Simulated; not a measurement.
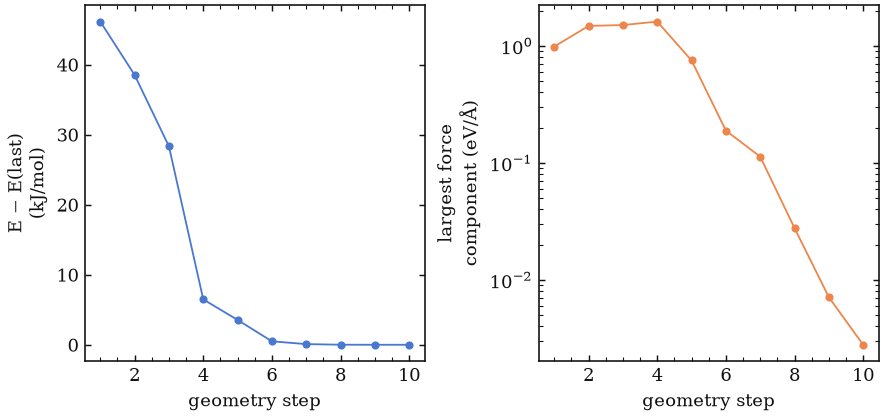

History of a geometry optimisation.

- system: C₂H₄Cl, multiplicity 2
- method: UKS PBE0-D4/def2-TZVP

Q: How did it end, and what did it gain?

A: The optimisation met its thresholds at geometry 10, counting the start as the first. The energy fell by about 46 kJ/mol from the first step to the last. The largest force on an atom goes from about 0.99 eV/Å at the start to 2.8 × 10⁻³ eV/Å at the end, with a peak of 1.6 eV/Å at step 4.

Q: By which step was nine tenths of the energy gained?

A: By step 5 of 10.

Timing: the PBE0-D4/def2-TZVP run behind this (7 atoms in its input) needed 19 s of wall time on 2 threads (processor not recorded). The program was a development build.
